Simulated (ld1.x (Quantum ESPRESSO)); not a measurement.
# Yb: generating and testing a PAW potential

Aim: build the potential from the settings below, then test how well it stands in for the atom: other configurations, scattering, ghost states and the plane-wave cutoff that it needs.

Method: ld1.x (Quantum ESPRESSO) 7.5, PBE, scalar-relativistic.

**1. The design**

Typed settings, in words:

```
element                 : ytterbium (Yb, Z = 70)
type                    : PAW
frozen core             : [Kr] 4d10
valence charge          : 24
reference configuration : 4f14 5s2 5p6 5d0 6s0.5 6p0 (charge +1.5)
partial waves           : 5s (bound): rcut 1.55, rcutus 1.75 bohr; 6s (bound): rcut 1.55, rcutus 1.75 bohr; 5p (bound): rcut 2.00, rcutus 2.25 bohr; 6p (bound, empty): rcut 2.00, rcutus 2.25 bohr; 5d (bound, empty): rcut 2.00, rcutus 2.20 bohr; 5d channel at 2.15 Ry: rcut 2.00, rcutus 2.20 bohr; 4f (bound): rcut 0.60, rcutus 0.65 bohr; 4f channel at -0.65 Ry: rcut 0.60, rcutus 0.65 bohr
local potential         : all-electron potential smoothed inside 0.50 bohr (lloc = -1)
core correction         : Bessel-smoothed model core inside 0.35 bohr
augmentation charge     : PSQ, radius 0.60 bohr
```

The nodes and maxima of the atom's own shells, from an earlier all-electron run, set the scale for the radii.

All-electron outer shells of the reference configuration (PBE, scalar-relativistic, ld1.x):

```tsv
shell	level (eV)	outermost node (bohr)	outermost maximum (bohr)
4p	-348.76	0.26	0.48
4d	-188.45	0.24	0.49
5s	-65.59	0.58	1.07
5p	-38.06	0.62	1.24
4f	-13.56	–	0.49
6s	-12.23	1.45	2.97
5d	-9.81	0.70	1.89
6p	-8.02	1.77	3.86
```

**2. The generation run**

Input file Yb.in:

```
 &input
   title='Yb', zed=70., rel=1, dft='PBE', iswitch=3,
   config='[Xe] 4f14 5d0 6s0.5 6p0',
   nld=4, rlderiv=2.45, eminld=-7.0, emaxld=5.0, deld=0.02
 /
 &inputp
   pseudotype=3, lpaw=.true., tm=.true., lloc=-1, rcloc=0.50,
   nlcc=.true., new_core_ps=.true., rcore=0.35,
   which_augfun='PSQ', rmatch_augfun=0.60,
   file_pseudopw='Yb.UPF', file_wfcaegen='ae.wfc', file_wfcncgen='nc.wfc', file_beta='beta', file_chi='chi', file_wfcusgen='us.wfc'
 /
8
5S  1  0   2.00   0.00  1.55  1.75  0.0
6S  2  0   0.50   0.00  1.55  1.75  0.0
5P  2  1   6.00   0.00  2.00  2.25  0.0
6P  3  1   0.00   0.00  2.00  2.25  0.0
5D  3  2   0.00   0.00  2.00  2.20  0.0
5D  3  2   0.00   2.15  2.00  2.20  0.0
4F  4  3  14.00   0.00  0.60  0.65  0.0
4F  4  3   0.00  -0.65  0.60  0.65  0.0
 &test
   configts(1)='4f14 5s2 5p6 5d0 6s0.5 6p0'
 /
```

Command:

```bash
$ ld1.x < Yb.in > Yb.out
```

Output in Yb.out (without the banner and most projector matrices):

```text
     Program LD1 v.7.5
     --------------------------- All-electron run ----------------------------

     Yb
     scalar relativistic calculation

     atomic number is 70.00
     dft =PBE   lsd =0 sic =0 latt =0  beta=0.20 tr2=1.0E-14
     Exchange-correlation= PBE
                           (   1   4   3   4   0   0   0)
     mesh =1269 r(mesh) =  99.63413 a.u. xmin = -7.00 dx = 0.01250
     1 Ry =  13.60569312 eV, c = 137.03599908

     n l     nl                  e(Ry)          e(Ha)          e(eV)
     1 0     1S 1( 2.00)     -4502.2635     -2251.1317    -61256.4150
     2 0     2S 1( 2.00)      -763.4303      -381.7151    -10386.9983
     2 1     2P 1( 6.00)      -672.8641      -336.4320     -9154.7823
     3 0     3S 1( 2.00)      -172.6712       -86.3356     -2349.3116
     3 1     3P 1( 6.00)      -145.3756       -72.6878     -1977.9360
     4 0     4S 1( 2.00)       -34.5898       -17.2949      -470.6185
     4 1     4P 1( 6.00)       -25.6333       -12.8167      -348.7590
     3 2     3D 1(10.00)      -112.1696       -56.0848     -1526.1452
     5 0     5S 1( 2.00)        -4.8211        -2.4106       -65.5948
     5 1     5P 1( 6.00)        -2.7972        -1.3986       -38.0582
     4 2     4D 1(10.00)       -13.8511        -6.9255      -188.4532
     4 3     4F 1(14.00)        -0.9964        -0.4982       -13.5572
     5 2     5D 1( 0.00)        -0.7210        -0.3605        -9.8103
     6 0     6S 1( 0.50)        -0.8986        -0.4493       -12.2256
     6 1     6P 1( 0.00)        -0.5897        -0.2948        -8.0230

     final scf error:  4.7E-15 reached in  29 iterations

     Etot =  -28118.743801 Ry,  -14059.371901 Ha, -382574.999163 eV

     Ekin =   30647.340252 Ry,   15323.670126 Ha,  416978.306502 eV
     Encl =  -69169.722015 Ry,  -34584.861007 Ha, -941102.011133 eV
     Eh   =   10988.754307 Ry,    5494.377153 Ha,  149509.618904 eV
     Exc  =    -585.116345 Ry,    -292.558173 Ha,   -7960.913436 eV

     normalization and overlap integrals

     s(1S/1S) =  1.000000  <r> =   0.0197  <r2> =    0.0005  r(max) =   0.0123
     s(2S/2S) =  1.000000  <r> =   0.0833  <r2> =    0.0082  r(max) =   0.0708
     s(2P/2P) =  1.000000  <r> =   0.0741  <r2> =    0.0067  r(max) =   0.0572
     s(3S/3S) =  1.000000  <r> =   0.2167  <r2> =    0.0537  r(max) =   0.1997
     s(3P/3P) =  1.000000  <r> =   0.2162  <r2> =    0.0542  r(max) =   0.1972
     s(4S/4S) =  1.000000  <r> =   0.4879  <r2> =    0.2688  r(max) =   0.4557
     s(4P/4P) =  1.000000  <r> =   0.5183  <r2> =    0.3057  r(max) =   0.4790
     s(3D/3D) =  1.000000  <r> =   0.1961  <r2> =    0.0451  r(max) =   0.1595
     s(5S/5S) =  1.000000  <r> =   1.2078  <r2> =    1.6448  r(max) =   1.0661
     s(5P/5P) =  1.000000  <r> =   1.4442  <r2> =    2.3792  r(max) =   1.2386
     s(4D/4D) =  1.000000  <r> =   0.5601  <r2> =    0.3645  r(max) =   0.4912
     s(4F/4F) =  1.000000  <r> =   0.7833  <r2> =    0.8481  r(max) =   0.4851
     s(5D/5D) =  1.000000  <r> =   2.5983  <r2> =    8.1246  r(max) =   1.8946
     s(6S/6S) =  1.000000  <r> =   3.3935  <r2> =   12.9438  r(max) =   2.9713
     s(6P/6P) =  1.000000  <r> =   4.3591  <r2> =   21.3423  r(max) =   3.8632

     ------------------------ End of All-electron run ------------------------

     --------------------- Generating PAW atomic setup --------------------

      Generating local potential from pseudized AE potential:
      Matching radius rcloc =   0.5000

      Local pseudo, rcloc= 0.497 Estimated cut-off energy=    98.84 Ry

      Computing core charge for nlcc:

       r > 0.35 : true rho core
      Core charge pseudized with two Bessel functions
      Integrated core pseudo-charge :  27.63
      Wfc-us  5S rcutus= 1.736  Estimated cut-off energy=    17.69 Ry
      Wfc-us  6S rcutus= 1.736  Estimated cut-off energy=    34.30 Ry
      Wfc-us  5P rcutus= 2.229  Estimated cut-off energy=    17.05 Ry
      Wfc-us  6P rcutus= 2.229  Estimated cut-off energy=    31.54 Ry
      Wfc-us  5D rcutus= 2.174  Estimated cut-off energy=    23.72 Ry
      Wfc-us  5D rcutus= 2.174  Estimated cut-off energy=    40.38 Ry
      Wfc-us  4F rcutus= 0.655  Estimated cut-off energy=   361.03 Ry
      Wfc-us  4F rcutus= 0.655  Estimated cut-off energy=   362.15 Ry

     Required augmentation: PSQ   radius:    0.600000

     Q pseudized with Bessel functions
     Expected ecutrho=    1588.3480 due to l1=  3   l2=  3

     Estimated PAW energy =-1010.572532 Ryd

     The PAW screened D coefficients
    39.40911    16.46959     0.00000     0.00000     0.00000     0.00000
     0.00000     0.00000
    16.46959     6.93611     0.00000     0.00000     0.00000     0.00000
     0.00000     0.00000
     0.00000     0.00000     2.74467     2.88328     0.00000     0.00000
     0.00000     0.00000
     0.00000     0.00000     2.88328     2.13529     0.00000     0.00000
     0.00000     0.00000
     0.00000     0.00000     0.00000     0.00000     0.35553     0.67751
     0.00000     0.00000
     0.00000     0.00000     0.00000     0.00000     0.67751     1.04709
     0.00000     0.00000
     0.00000     0.00000     0.00000     0.00000     0.00000     0.00000
    -2.50309    -1.76895
     0.00000     0.00000     0.00000     0.00000     0.00000     0.00000
    -1.76895    -1.24998

     The PAW descreened D coefficients (US)
     9.78165     2.92753     0.00000     0.00000     0.00000     0.00000
     0.00000     0.00000
     2.92753     0.80991     0.00000     0.00000     0.00000     0.00000
     0.00000     0.00000
     0.00000     0.00000    12.70301    -4.04203     0.00000     0.00000
     0.00000     0.00000
     0.00000     0.00000    -4.04203   -22.45067     0.00000     0.00000
     0.00000     0.00000
     0.00000     0.00000     0.00000     0.00000   -10.11718     3.32295
     0.00000     0.00000
     0.00000     0.00000     0.00000     0.00000     3.32295     2.97428
     0.00000     0.00000
     0.00000     0.00000     0.00000     0.00000     0.00000     0.00000
    21.21181    15.15128
     0.00000     0.00000     0.00000     0.00000     0.00000     0.00000
    15.15128    10.82293

     ------------------- End of pseudopotential generation -------------------

     [... the all-electron block is printed once more ...]


     Computing logarithmic derivative in   2.44801
     Computing logarithmic derivative in   2.44801
     Computing the partial wave expansion
     R is outside the sphere for l=    0 j= 0.00
     R is outside the sphere for l=    0 j= 0.00
     R is outside the sphere for l=    1 j= 0.00
     R is outside the sphere for l=    1 j= 0.00
     R is outside the sphere for l=    2 j= 0.00
     R is outside the sphere for l=    2 j= 0.00
     R is outside the sphere for l=    3 j= 0.00
     R is outside the sphere for l=    3 j= 0.00

     ---------------------- Testing the pseudopotential ----------------------

     Yb
     scalar relativistic calculation

     atomic number is 70.00   valence charge is 24.00
     dft = SLA  PW   PBX  PBC   lsd =0 sic =0 latt =0  beta=0.20 tr2=1.0E-14
     mesh =1269 r(mesh) =  99.63413 xmin = -7.00 dx = 0.01250

     n l     nl             e AE (Ry)        e PS (Ry)    De AE-PS (Ry)
     4 3     4F   1(14.00)       -0.99644       -0.99617       -0.00027
     1 0     5S   1( 2.00)       -4.82113       -4.82131        0.00018
     2 1     5P   1( 6.00)       -2.79723       -2.79738        0.00015
     3 2     5D   1( 0.00)       -0.72105       -0.72112        0.00007
     2 0     6S   1( 0.50)       -0.89856       -0.89860        0.00004
     3 1     6P   1( 0.00)       -0.58968       -0.58971        0.00003

     eps = 1.4E-15  iter = 11

     Etot =  -28118.743801 Ry,  -14059.371901 Ha, -382574.999163 eV
     Etotps = -1010.566076 Ry,    -505.283038 Ha,  -13749.451913 eV

     Ekin =     891.716114 Ry,     445.858057 Ha,   12132.415802 eV
     Encl =   -1778.836024 Ry,    -889.418012 Ha,  -24202.297064 eV
     Ehrt =     461.670184 Ry,     230.835092 Ha,    6281.342848 eV
     Ecxc =    -585.116350 Ry,    -292.558175 Ha,   -7960.913499 eV
     (Ecc =    -128.737462 Ry,     -64.368731 Ha,   -1751.562397 eV)

     ---------------------- End of pseudopotential test ----------------------
```

It took 2.9 s on 1 thread of Neoverse-V1, shared host. (Generation and the later configuration tests together.)

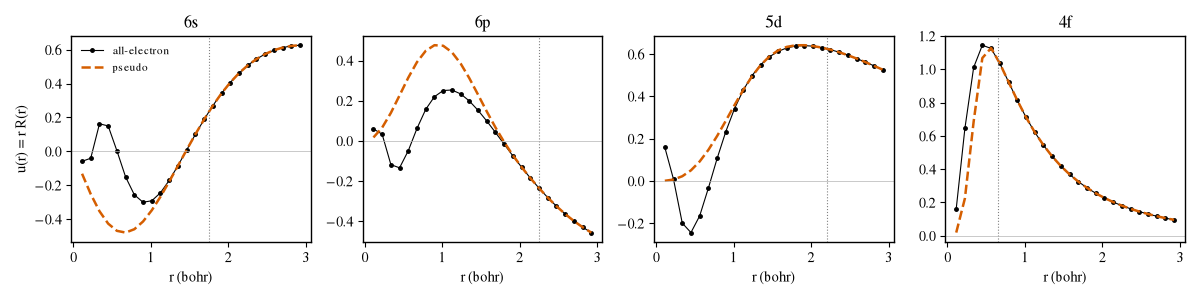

All-electron and pseudo partial waves (6s, 6p, 5d, 4f), with the matching radii dotted. The curves join 26 sampled radii, too few to resolve the innermost nodes.

**3. Transferability test**

Input file Yb.test.in:

```
 &input
   title='Yb', zed=70., rel=1, dft='PBE', iswitch=2,
   config='[Xe] 4f14 5d0 6s0.5 6p0'
 /
 &test
   file_pseudo='Yb.UPF', nconf=8,
   configts(1)='4f14 5s2 5p6 5d0 6s0.5 6p0',
   configts(2)='4f14 5s2 5p6 5d0 6s2 6p0',
   configts(3)='4f14 5s2 5p6 5d0 6s1 6p0',
   configts(4)='4f14 5s2 5p6 5d0 6s0 6p0',
   configts(5)='4f14 5s2 5p6 5d0 6s1 6p1',
   configts(6)='4f13 5s2 5p6 5d1 6s1 6p0',
   configts(7)='4f14 5s2 5p6 5d0 6s1.5 6p0',
   configts(8)='4f13 5s2 5p6 5d0 6s0 6p0'
 /
```

Command:

```bash
$ ld1.x < Yb.test.in > Yb.test.out
```

Yb.test.out, the pseudopotential blocks:

```text
     ---------------------- Testing the pseudopotential ----------------------

     Yb
     scalar relativistic calculation

     atomic number is 70.00   valence charge is 24.00
     dft =SLA  PW   PBX  PBC   lsd =0 sic =0 latt =0  beta=0.20 tr2=1.0E-14
     mesh =1269 r(mesh) =  99.63413 xmin = -7.00 dx = 0.01250

     n l     nl             e AE (Ry)        e PS (Ry)    De AE-PS (Ry)
     4 3     4F   1(14.00)       -0.99644       -0.99617       -0.00027
     1 0     5S   1( 2.00)       -4.82113       -4.82131        0.00018
     2 1     5P   1( 6.00)       -2.79723       -2.79738        0.00015
     3 2     5D   1( 0.00)       -0.72105       -0.72112        0.00007
     2 0     6S   1( 0.50)       -0.89856       -0.89860        0.00004
     3 1     6P   1( 0.00)       -0.58968       -0.58971        0.00003

     eps = 1.4E-15  iter = 11

     Etot =  -28118.743801 Ry,  -14059.371901 Ha, -382574.999162 eV
     Etotps = -1010.566076 Ry,    -505.283038 Ha,  -13749.451913 eV

     Ekin =     891.716114 Ry,     445.858057 Ha,   12132.415802 eV
     Encl =   -1778.836024 Ry,    -889.418012 Ha,  -24202.297064 eV
     Ehrt =     461.670184 Ry,     230.835092 Ha,    6281.342848 eV
     Ecxc =    -585.116350 Ry,    -292.558175 Ha,   -7960.913499 eV
     (Ecc =    -128.737462 Ry,     -64.368731 Ha,   -1751.562397 eV)

     ---------------------- End of pseudopotential test ----------------------

     ---------------------- Testing the pseudopotential ----------------------

     Yb
     scalar relativistic calculation

     atomic number is 70.00   valence charge is 24.00
     dft =SLA  PW   PBX  PBC   lsd =0 sic =0 latt =0  beta=0.20 tr2=1.0E-14
     mesh =1269 r(mesh) =  99.63413 xmin = -7.00 dx = 0.01250

     n l     nl             e AE (Ry)        e PS (Ry)    De AE-PS (Ry)
     4 3     4F   1(14.00)       -0.22136       -0.22138        0.00002
     1 0     5S   1( 2.00)       -4.03678       -4.03694        0.00016
     2 1     5P   1( 6.00)       -2.01541       -2.01561        0.00020
     3 2     5D   1( 0.00)       -0.04894       -0.04908        0.00014
     2 0     6S   1( 2.00)       -0.28800       -0.28815        0.00016
     3 1     6P   1( 0.00)       -0.08127       -0.08144        0.00017

     eps = 3.3E-15  iter = 15

     Etot =  -28119.618122 Ry,  -14059.809061 Ha, -382586.894904 eV
     Etotps = -1011.440892 Ry,    -505.720446 Ha,  -13761.354384 eV
     dEtot_ae =      -0.874321 Ry
     dEtot_ps =      -0.874815 Ry,   Delta E=       0.000495 Ry

     Ekin =     892.573376 Ry,     446.286688 Ha,   12144.079442 eV
     Encl =   -1798.122212 Ry,    -899.061106 Ha,  -24464.699014 eV
     Ehrt =     479.665306 Ry,     239.832653 Ha,    6526.178956 eV
     Ecxc =    -585.557362 Ry,    -292.778681 Ha,   -7966.913767 eV
     (Ecc =    -128.737462 Ry,     -64.368731 Ha,   -1751.562397 eV)

     ---------------------- End of pseudopotential test ----------------------

     ---------------------- Testing the pseudopotential ----------------------

     Yb
     scalar relativistic calculation

     atomic number is 70.00   valence charge is 24.00
     dft =SLA  PW   PBX  PBC   lsd =0 sic =0 latt =0  beta=0.20 tr2=1.0E-14
     mesh =1269 r(mesh) =  99.63413 xmin = -7.00 dx = 0.01250

     n l     nl             e AE (Ry)        e PS (Ry)    De AE-PS (Ry)
     4 3     4F   1(14.00)       -0.71593       -0.71577       -0.00016
     1 0     5S   1( 2.00)       -4.53711       -4.53722        0.00011
     2 1     5P   1( 6.00)       -2.51482       -2.51492        0.00010
     3 2     5D   1( 0.00)       -0.47471       -0.47475        0.00004
     2 0     6S   1( 1.00)       -0.68165       -0.68170        0.00004
     3 1     6P   1( 0.00)       -0.40642       -0.40647        0.00005

     eps = 5.0E-16  iter = 10

     Etot =  -28119.138079 Ry,  -14059.569039 Ha, -382580.363581 eV
     Etotps = -1010.960544 Ry,    -505.480272 Ha,  -13754.818925 eV
     dEtot_ae =      -0.394278 Ry
     dEtot_ps =      -0.394468 Ry,   Delta E=       0.000191 Ry

     Ekin =     892.099372 Ry,     446.049686 Ha,   12137.630288 eV
     Encl =   -1785.859761 Ry,    -892.929880 Ha,  -24297.859868 eV
     Ehrt =     468.067412 Ry,     234.033706 Ha,    6368.381571 eV
     Ecxc =    -585.267567 Ry,    -292.633784 Ha,   -7962.970916 eV
     (Ecc =    -128.737462 Ry,     -64.368731 Ha,   -1751.562397 eV)

     ---------------------- End of pseudopotential test ----------------------

     ---------------------- Testing the pseudopotential ----------------------

     Yb
     scalar relativistic calculation

     atomic number is 70.00   valence charge is 24.00
     dft =SLA  PW   PBX  PBC   lsd =0 sic =0 latt =0  beta=0.20 tr2=1.0E-14
     mesh =1269 r(mesh) =  99.63413 xmin = -7.00 dx = 0.01250

     n l     nl             e AE (Ry)        e PS (Ry)    De AE-PS (Ry)
     4 3     4F   1(14.00)       -1.29606       -1.29558       -0.00049
     1 0     5S   1( 2.00)       -5.12455       -5.12480        0.00025
     2 1     5P   1( 6.00)       -3.09810       -3.09832        0.00022
     3 2     5D   1( 0.00)       -0.98342       -0.98356        0.00014
     2 0     6S   1( 0.00)       -1.12126       -1.12134        0.00007
     3 1     6P   1( 0.00)       -0.76823       -0.76846        0.00023

     eps = 1.9E-15  iter = 13

     Etot =  -28118.238053 Ry,  -14059.119027 Ha, -382568.118113 eV
     Etotps = -1010.060093 Ry,    -505.030046 Ha,  -13742.567660 eV
     dEtot_ae =       0.505748 Ry
     dEtot_ps =       0.505983 Ry,   Delta E=      -0.000236 Ry

     Ekin =     891.224572 Ry,     445.612286 Ha,   12125.728032 eV
     Encl =   -1771.285737 Ry,    -885.642869 Ha,  -24099.570176 eV
     Ehrt =     454.966277 Ry,     227.483138 Ha,    6190.131539 eV
     Ecxc =    -584.965204 Ry,    -292.482602 Ha,   -7958.857055 eV
     (Ecc =    -128.737462 Ry,     -64.368731 Ha,   -1751.562397 eV)

     ---------------------- End of pseudopotential test ----------------------

     ---------------------- Testing the pseudopotential ----------------------

     Yb
     scalar relativistic calculation

     atomic number is 70.00   valence charge is 24.00
     dft =SLA  PW   PBX  PBC   lsd =0 sic =0 latt =0  beta=0.20 tr2=1.0E-14
     mesh =1269 r(mesh) =  99.63413 xmin = -7.00 dx = 0.01250

     n l     nl             e AE (Ry)        e PS (Ry)    De AE-PS (Ry)
     4 3     4F   1(14.00)       -0.33766       -0.33768        0.00002
     1 0     5S   1( 2.00)       -4.15744       -4.15746        0.00001
     2 1     5P   1( 6.00)       -2.13514       -2.13507       -0.00006
     3 2     5D   1( 0.00)       -0.12793       -0.12814        0.00021
     2 0     6S   1( 1.00)       -0.35422       -0.35416       -0.00006
     3 1     6P   1( 1.00)       -0.13168       -0.13188        0.00020

     eps = 9.2E-15  iter = 20

     Etot =  -28119.403492 Ry,  -14059.701746 Ha, -382583.974716 eV
     Etotps = -1011.226345 Ry,    -505.613172 Ha,  -13758.435325 eV
     dEtot_ae =      -0.659691 Ry
     dEtot_ps =      -0.660269 Ry,   Delta E=       0.000578 Ry

     Ekin =     891.896269 Ry,     445.948135 Ha,   12134.866936 eV
     Encl =   -1794.583364 Ry,    -897.291682 Ha,  -24416.550533 eV
     Ehrt =     476.924870 Ry,     238.462435 Ha,    6488.893420 eV
     Ecxc =    -585.464120 Ry,    -292.732060 Ha,   -7965.645148 eV
     (Ecc =    -128.737462 Ry,     -64.368731 Ha,   -1751.562397 eV)

     ---------------------- End of pseudopotential test ----------------------
```

3 tests gave no usable energy difference (4f13 5s2 5p6 5d1 6s1 6p0; 4f14 5s2 5p6 5d0 6s1.5 6p0; 4f13 5s2 5p6 5d0 6s0 6p0); the test run stopped with "negative rho".

Excitation and ionisation energies from 4f14 5s2 5p6 5d0 6s0.5 6p0, with the error of the potential.

```csv
valence configuration,charge,ΔE all-electron (eV),error AE − PS (meV)
4f14 5s2 5p6 5d0 6s2 6p0,0,-11.896,+6.7
4f14 5s2 5p6 5d0 6s1 6p0,+1,-5.364,+2.6
4f14 5s2 5p6 5d0 6s0 6p0,+2,6.881,-3.2
4f14 5s2 5p6 5d0 6s1 6p1,0,-8.976,+7.9
```

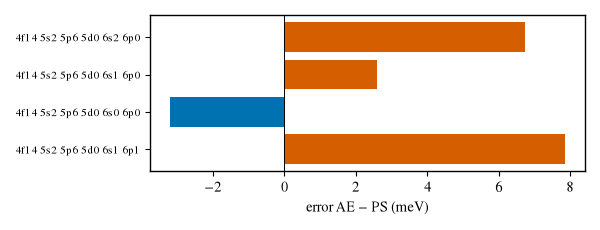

Error of the potential in each test configuration.

**4. Logarithmic derivatives**

Taken from the files of the generation run. The phase is arctan(r·u′/u) with u = r·R, unwrapped, with energies in Ry. A pole is an energy at which the radial function vanishes at the test radius. The pseudo phase is shifted by a multiple of π to meet the all-electron one at the reference energy. Levels narrower than the energy grid can be missing from the poles. Left out: s, p, where the overlap operator is not positive , so their phases aren't trusted. The last column is the largest difference on the grid between −1 and +1 Ry.

```tsv
channel	radius (bohr)	reference (Ry)	poles AE	poles PS	window around the reference with phases within 0.05 rad (Ry)	largest difference near zero (rad)
d	2.45	-0.72	0.65	0.65	below 4.1	0.000
f	2.45	-1.00	-0.94, 4.41	-0.94, 4.35	the whole range	0.003
```

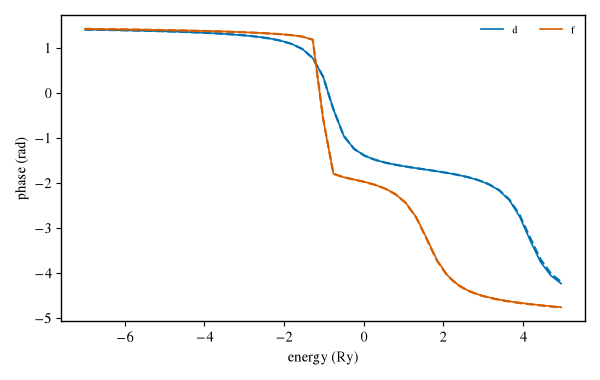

All-electron (solid) and pseudo (dashed) phases against energy.

**5. Plane-wave convergence, by spherical Bessel functions**

A separate test, outside the generator: the pseudo-atom's Hamiltonian at the reference potential is diagonalised in spherical Bessel functions j_l(qr) that vanish at 20 bohr, with q² up to the cutoff.

No cutoffs are read. The overlap operator is not positive in s, p (lowest eigenvalue -1.452), so the test is not defined there. Ghost test: ghost state, bound below the all-electron valence or empty levels of the same l: d at -199.0 eV (s, p not tested).

**6. What came out**

```
                                                quantity                                                      value
                                                 cutoffs                                             not determined
                                            bound ghosts                                            d at -199.04 eV
                            largest test error (AE − PS)  +7.9 meV, for 4f14 5s2 5p6 5d0 6s1 6p1 (3 tests unsolved)
largest phase difference near zero energy, channels read                                                  0.003 rad
         lowest eigenvalue of the overlap (Bessel basis)                                                 -1.452 (s)
               density cutoff estimated by the generator                                                    1588 Ry
```

**Reading.** A bound ghost (d) makes it unfit for use: electrons can fall into a state that the atom doesn't have. Close by lies the frozen 4d level (-188.5 eV). The overlap operator is not positive definite in s, p, so a plane-wave run would break down once the basis is large enough. The worst unpolarised test, 4f14 5s2 5p6 5d0 6s1 6p1, is off by 7.9 meV on 9.0 eV; by total energies transferability rates as good where solved. Atomic tests can pass in spite of a ghost, since they solve only for the levels asked. The test run broke off, so later configurations gave nothing; the verdict rests on few tests. No cutoffs are read. Near zero energy the phases of the channels with partial waves that could be evaluated agree within 0.003 rad.
